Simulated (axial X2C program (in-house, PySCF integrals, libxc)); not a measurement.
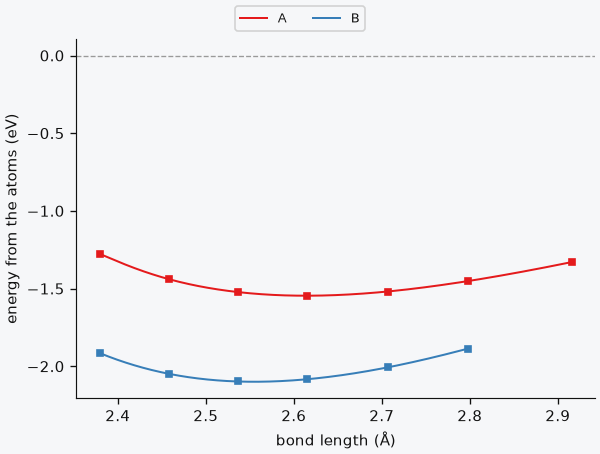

Energy from the atoms of AtMg⁺ without and with spin-orbit coupling, each for the lowest determinant of its search; each curve counts from its own atoms. Two-component run: Diatomic molecule, all-electron two-component X2C with atomic mean field, collinear spin, one determinant with the occupation by ω held, energies from the lowest atomic determinants, closed shells restricted. Computed with an in-house axial X2C program; basis dyall-cv3z; with the Gaunt term; method CCSD; correlated electrons 8; virtual cutoff 25 Eh; natural virtual spinors 88; charged fragment Mg+; Ω = 0. The other run uses one-electron spin-free X2C with complex orbitals, without the two-electron relativistic terms, so the difference isn't spin-orbit coupling alone; closed shells. Splines pass through the computed points, which are marked.

The curves are spin-free and two-component. Which is which?

A: two-component (−1.28 eV at 2.38 Å); B: spin-free (−1.91 eV at 2.38 Å).

Of two timed runs behind this (inputs of 2 atoms), the shorter took 13 s of wall time and the longer 20 s, on one thread of Arm Neoverse V2. The hosts were shared with other jobs.
